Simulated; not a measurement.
**Nudged elastic band of Ge2H7Br (part 2 of 2)**

The same run, continued: Ge2H7Br; RKS B3LYP-D4/def2-SVP. It belongs to a series of runs on one base structure; here: band between the two ends.

Geometry of the input (Å):
```
Ge 0.2927  -0.0138  0.1302
Ge 0.3003  0.0109  2.5707
H  -1.0551  -0.4893  3.1272
H  1.3967  -0.9168  3.1348
H  0.5287  1.4357  3.1158
H  1.7507  -0.0292  -0.3786
H  -0.4142  1.2388  -0.4200
H  -0.4245  -1.2763  -0.3867
Br -3.6540  0.2345  1.0224
H  -2.8239  -0.1945  2.1066
```

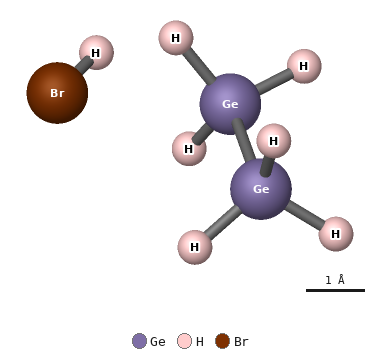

The structure as given in the input (ball-and-stick view, seen at a tilt). Sticks mark near contacts.

Log, continued:
```
NEB iter  45: max|band force component| = 7.580e-2 eV/Å  barrier→ = 1.8443 eV  barrier← = 2.3105 eV  CI = image 4  Δτ_max = 0.0144 Å  (152 SCF iters)
NEB iter  46: max|band force component| = 6.346e-2 eV/Å  barrier→ = 1.8439 eV  barrier← = 2.3101 eV  CI = image 4  Δτ_max = 0.0160 Å  (152 SCF iters)
NEB iter  47: max|band force component| = 6.042e-2 eV/Å  barrier→ = 1.8433 eV  barrier← = 2.3095 eV  CI = image 4  Δτ_max = 0.0170 Å  (159 SCF iters)
the calculation of the forces begins
reference -183177.91428837 eV, -6731.6641876477 hartree; 53, 53 occupied and 78, 78 virtual orbitals, 1399 factors
1399 factors; integrals over basis functions are off by at most 7.1e-4 eV
mean field evaluation 1984: about -183175.6036 eV, gradient 1.4e-1 eV
mean field -183175.60359188 eV, -6731.5792711180 hartree, gradient 1.7e-5 eV, S^2 0.000000; 1 other end points of the search recorded, 0 dependent functions left out
the calculation of the forces begins
reference -183175.60388352 eV, -6731.5792818357 hartree; 53, 53 occupied and 78, 78 virtual orbitals, 1399 factors
NEB iter  48: max|band force component| = 4.536e-2 eV/Å  barrier→ = 1.8427 eV  barrier← = 2.3088 eV  CI = image 4  Δτ_max = 0.0000 Å  (332 SCF iters)
```

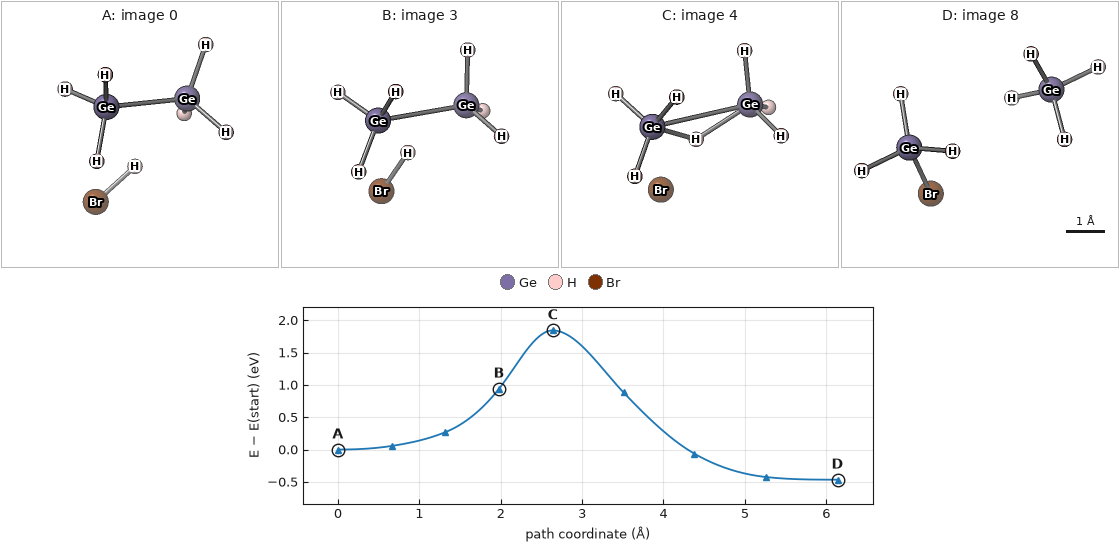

Images of the last band (counted from 0; ball-and-stick, seen at a tilt) above the energy along the path; the line is a cubic interpolation that uses the forces. The highest image is number 4, 1.843 eV above the start and 2.309 eV above the end (the climbing image); the end lies 0.466 eV below the start. The path is 6.14 Å long. The band converged in 48 iterations.

```
Total energy: -183175.96805862 eV, -6731.5926650237 hartree
Atom 0 at    -0.245210    -0.007521     0.007443 Å, force     0.002037    -0.000199    -0.010130 eV/Å
Atom 1 at    -0.060715    -0.042696     2.872462 Å, force    -0.003180     0.006340    -0.004986 eV/Å
Atom 2 at    -1.135747    -0.513085     3.861484 Å, force     0.001325     0.011144     0.010265 eV/Å
Atom 3 at     1.123337    -1.023430     2.789962 Å, force    -0.007614    -0.005201    -0.004248 eV/Å
Atom 4 at     0.409361     1.396371     3.132436 Å, force     0.012664     0.000061    -0.004893 eV/Å
Atom 5 at     1.279224     0.139872     0.299943 Å, force    -0.010207    -0.009077     0.006190 eV/Å
Atom 6 at    -0.667582     1.178333    -0.856622 Å, force     0.006323     0.009385     0.014906 eV/Å
Atom 7 at    -0.540975    -1.431534    -0.461804 Å, force    -0.002536     0.008756    -0.006485 eV/Å
Atom 8 at    -3.074307     0.257135     0.858049 Å, force    -0.007107    -0.026172    -0.014356 eV/Å
Atom 9 at    -1.189986     0.046554     1.519048 Å, force     0.008295     0.004965     0.013737 eV/Å
Dipole moment:     1.072892    -0.114474     0.150955 e Å
this run last wrote the band of iteration 48 to [file]
```

The last band as extended XYZ (Å, eV, eV/Å):
```
10
Properties=species:S:1:pos:R:3:forces:R:3 image=0 energy=-183177.81047
Ge    0.2927   -0.0138    0.1302    0.0000  -0.0006  -0.0289
Ge    0.3003    0.0109    2.5707    0.0203   0.0084   0.0030
H    -1.0551   -0.4893    3.1272   -0.0204  -0.0053   0.0116
H     1.3967   -0.9168    3.1348   -0.0040  -0.0033  -0.0004
H     0.5287    1.4357    3.1158    0.0007   0.0005   0.0014
H     1.7507   -0.0292   -0.3786   -0.0031   0.0047   0.0044
H    -0.4142    1.2388   -0.4200   -0.0001  -0.0094   0.0034
H    -0.4245   -1.2763   -0.3867    0.0062   0.0034   0.0018
Br   -3.6540    0.2345    1.0224    0.0075  -0.0006   0.0070
H    -2.8239   -0.1945    2.1066   -0.0073   0.0023  -0.0032
10
Properties=species:S:1:pos:R:3:forces:R:3 image=1 energy=-183177.75487
Ge    0.1792   -0.0211    0.1626    0.0469  -0.0022  -0.0018
Ge    0.2277    0.0007    2.6094    0.0424   0.0024  -0.0107
H    -1.0834   -0.4906    3.2755   -0.0002   0.0074  -0.0788
H     1.3497   -0.9567    3.0574    0.0205   0.0041   0.0618
H     0.5087    1.4182    3.1455    0.0201   0.0004   0.0060
H     1.6586    0.0533   -0.2656    0.0294  -0.0089  -0.0768
H    -0.5874    1.1681   -0.4414    0.0209   0.0055   0.0466
H    -0.4338   -1.3374   -0.3553    0.0188   0.0045   0.0128
Br   -3.5375    0.2823    1.0422   -0.0765   0.0070  -0.0085
H    -2.3844   -0.1168    1.7920   -0.1222  -0.0203   0.0494
10
Properties=species:S:1:pos:R:3:forces:R:3 image=2 energy=-183177.54280
Ge    0.0606   -0.0345    0.1875    0.1301  -0.0127   0.0580
Ge    0.1304   -0.0263    2.6670    0.0900   0.0097  -0.0563
H    -1.0686   -0.5185    3.5106   -0.0128   0.0118  -0.1920
H     1.3100   -0.9819    2.9290    0.0727   0.0092   0.1102
H     0.4806    1.3997    3.1338    0.0486   0.0031   0.0156
H     1.5707    0.1153   -0.0657    0.1278  -0.0398  -0.1753
H    -0.6836    1.1121   -0.5237    0.0393  -0.0067   0.1521
H    -0.4454   -1.3806   -0.3699    0.0508   0.0175   0.0444
Br   -3.4108    0.2698    1.0752   -0.2277   0.0079   0.0325
H    -2.0466    0.0450    1.4787   -0.3188  -0.0001   0.0110
10
Properties=species:S:1:pos:R:3:forces:R:3 image=3 energy=-183176.86881
Ge   -0.0839   -0.0189    0.1253    0.4680  -0.0398   0.3161
Ge    0.0186   -0.0353    2.7436    0.1429   0.0197  -0.3325
H    -1.0802   -0.5139    3.7333    0.0477   0.0509  -0.3425
H     1.2079   -1.0093    2.8148    0.1247  -0.0052   0.1295
H     0.4357    1.3977    3.1281    0.0650  -0.0165   0.0093
H     1.4367    0.1428    0.1529    0.4491  -0.0619  -0.3136
H    -0.6951    1.1286   -0.7167    0.0618  -0.1259   0.3525
H    -0.5139   -1.3955   -0.4247    0.0901   0.1000   0.0942
Br   -3.1475    0.2232    1.0214   -0.1617  -0.0306   0.3158
H    -1.6810    0.0807    1.4444   -1.2876   0.1095  -0.2287
10
Properties=species:S:1:pos:R:3:forces:R:3 image=4 energy=-183175.96777
Ge   -0.2452   -0.0075    0.0074    0.0020  -0.0002  -0.0101
Ge   -0.0607   -0.0427    2.8725   -0.0032   0.0063  -0.0050
H    -1.1357   -0.5131    3.8615    0.0013   0.0111   0.0103
H     1.1233   -1.0234    2.7900   -0.0076  -0.0052  -0.0042
H     0.4094    1.3964    3.1324    0.0127   0.0001  -0.0049
H     1.2792    0.1399    0.2999   -0.0102  -0.0091   0.0062
H    -0.6676    1.1783   -0.8566    0.0063   0.0094   0.0149
H    -0.5410   -1.4315   -0.4618   -0.0025   0.0088  -0.0065
Br   -3.0743    0.2571    0.8580   -0.0071  -0.0262  -0.0144
H    -1.1900    0.0466    1.5190    0.0083   0.0050   0.0137
10
Properties=species:S:1:pos:R:3:forces:R:3 image=5 energy=-183176.92712
Ge   -0.4633    0.0508   -0.1874   -0.3953   0.1000  -0.3327
Ge   -0.0870   -0.0843    3.0536    0.0018  -0.0586   0.2918
H    -1.1152   -0.5191    4.0974    0.1136  -0.0186   0.4217
H     1.0990   -1.0485    2.8951    0.0180  -0.0247   0.1183
H     0.3967    1.3667    3.2132    0.0248  -0.0246   0.1119
H     0.9816    0.2276    0.4151   -0.5229   0.1626   0.1500
H    -0.5789    1.1748   -1.2063    0.0682  -0.0011  -0.5478
H    -0.5393   -1.4278   -0.5839   -0.0291   0.0071  -0.2139
Br   -2.8492    0.3722    0.5424    0.3369   0.1120  -0.4468
H    -0.9470   -0.1125    1.7832    0.3841  -0.2542   0.4476
10
Properties=species:S:1:pos:R:3:forces:R:3 image=6 energy=-183177.87314
Ge   -0.5203    0.1090   -0.4299   -0.0661   0.0623  -0.2193
Ge   -0.1030   -0.1477    3.2158    0.0054  -0.0609   0.1405
H    -1.0341   -0.4971    4.3823    0.1276  -0.0017   0.2766
H     1.1280   -1.0667    3.1304    0.0506  -0.0196   0.1548
H     0.3488    1.3251    3.2621   -0.0164  -0.0338   0.0519
H     0.7070    0.3939    0.4646   -0.2765   0.1666   0.0494
H    -0.4585    1.0594   -1.6228    0.0793  -0.0837  -0.3516
H    -0.5429   -1.3987   -0.7256    0.0003   0.0346  -0.1533
Br   -2.6883    0.5852    0.3775    0.1066   0.1403  -0.1336
H    -0.9393   -0.3623    1.9679   -0.0108  -0.2041   0.1845
10
Properties=species:S:1:pos:R:3:forces:R:3 image=7 energy=-183178.23547
Ge   -0.5235    0.1650   -0.6114   -0.0069   0.0227  -0.0409
Ge   -0.1257   -0.2254    3.3598    0.0042  -0.0174   0.0332
H    -0.8003   -0.5476    4.7039    0.0379  -0.0005   0.0627
H     1.1504   -1.0717    3.1882    0.0163  -0.0048   0.0369
H     0.2456    1.2684    3.3010   -0.0144  -0.0122  -0.0002
H     0.5643    0.6006    0.3844   -0.0416   0.0407  -0.0089
H    -0.3196    0.8393   -1.9752    0.0247  -0.0241  -0.0605
H    -0.5843   -1.3672   -0.7159   -0.0069   0.0059  -0.0210
Br   -2.6041    0.8954    0.1594    0.0005   0.0441  -0.0485
H    -1.1053   -0.5569    2.2281   -0.0139  -0.0545   0.0471
10
Properties=species:S:1:pos:R:3:forces:R:3 image=8 energy=-183178.27660
Ge   -0.4938    0.2294   -0.6811    0.0001  -0.0094  -0.0143
Ge   -0.1594   -0.2988    3.4405   -0.0022  -0.0006   0.0094
H    -0.4855   -0.6800    4.8965    0.0009  -0.0001   0.0001
H     1.0811   -1.0863    2.9745   -0.0007   0.0018  -0.0052
H     0.1355    1.2097    3.3545   -0.0019   0.0007  -0.0045
H     0.5359    0.8780    0.2577    0.0007   0.0018   0.0082
H    -0.2250    0.6000   -2.1490   -0.0001   0.0039   0.0016
H    -0.5471   -1.2942   -0.4868   -0.0029   0.0017   0.0030
Br   -2.5902    1.0850   -0.1193    0.0038   0.0004   0.0028
H    -1.3541   -0.6427    2.5347    0.0024  -0.0003  -0.0012
```

Summary:

```tsv
quantity	value
outcome	converged
highest image above the start	1.843 eV
highest image above the end	2.309 eV
wall time	15 min (CPU time 55 min)
peak memory	0.43 GiB
```

Remarks:

Whether the highest image is a saddle point, and of what order, was not checked.

Hardware used: 4 threads of Arm Neoverse V1. The host was shared with other jobs. The program was a development build.
